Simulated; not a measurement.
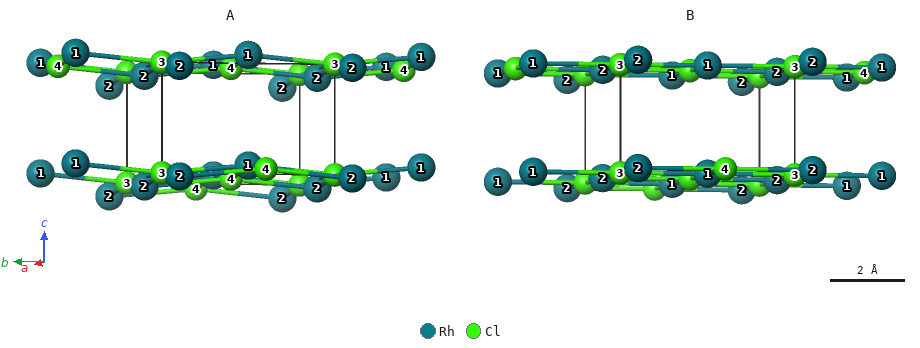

Two geometries of solid RhCl (built on the litharge_129 type), drawn at one scale. One is the start of a relaxation, the other its converged end. Style: ball-and-stick. Shown: the cell of the calculation, from a free direction.

The calculation used DFT PBE, scalar-relativistic, plane waves, PAW. Set-up: plane-wave cutoff 420 eV; k-point mesh 10 × 10 × 16; occupations gaussian; smearing width 0.1 eV; no spin polarisation; cell and atoms relaxed; force threshold 0.01 eV/Å; at most 80 steps.

Question: Which geometry has the lower energy?

Answer: Structure B is the relaxed one. Case: litharge type (P4/nmm, No. 129). The largest moves relative to the cell, 0.22 Å, are those of Rh1 and Rh2. Rh1 goes along −c. Cl stays in place. The drawn cell changes as follows: a = b 4.824 → 4.867 Å (+0.9 %), c 3.030 → 2.967 Å (−2.1 %); the volume changes by −0.3 %. Some distances before and after: Rh1–Cl3 2.423 → 2.433 Å. Among the angles between lasting bonds that change: Cl3–Rh1–Cl3 169.0° → 179.8°, Rh1–Cl3–Rh1 169.0° → 179.8°. The space group, which depends on the tolerance, stays P4/nmm (No. 129). After 6 accepted moves (9 points after the start) the energy has fallen by 21.9 meV per cell of the calculation. The largest force component goes from 0.003 to 0.0016 eV/Å. The pressure goes from 0.29 to 0.00 GPa. The line search rejected the trial steps at points 4, 7 of the run, counted from 0. At 1 point the geometry stayed and the basis and grid were re-selected for the new cell (energy shift of less than 0.05 meV per cell of the calculation at most each time). The run took 7.2 min on 1 thread of Arm Neoverse N1, on a shared host, peak memory 0.56 GiB.

Limits of the set-up: without a dispersion correction the spacing of layers or molecules that only dispersion holds together is unreliable.
